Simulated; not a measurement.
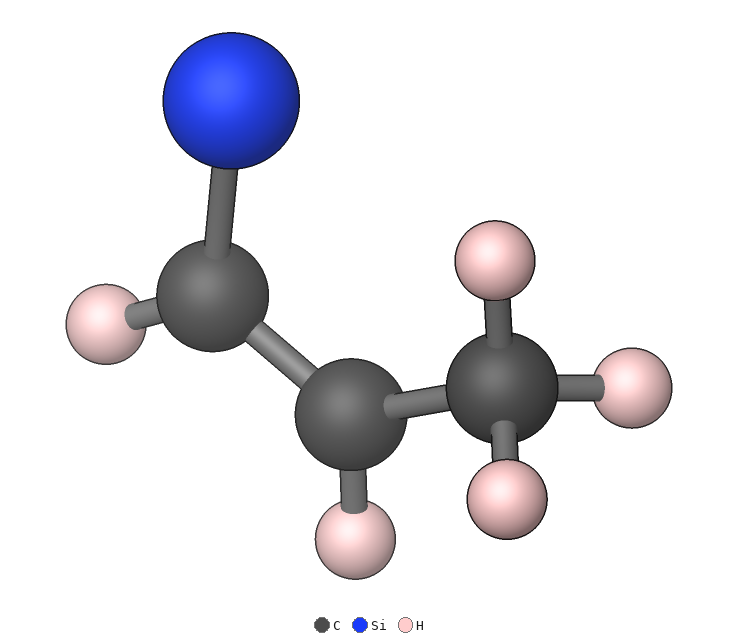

The species has charge +1 and is a spin singlet. Computed geometry: PBE0-D4/def2-TZVP optimisation. No frequency run is at hand to confirm it as a minimum. Level of theory: RKS PBE0-D4/def2-TZVPP.

### What is the dispersion correction?

−13.8 kJ/mol.

### Give the HOMO energy (Kohn–Sham orbital) at this level.

−13.38 eV.

### Estimate the HOMO–LUMO gap.

4.82 eV.

Timing: the PBE0-D4/def2-TZVPP run behind this (9 atoms in its input) needed 2.9 s of wall time on 2 threads of Arm Neoverse V2. The host was shared with other jobs. The program was a development build.
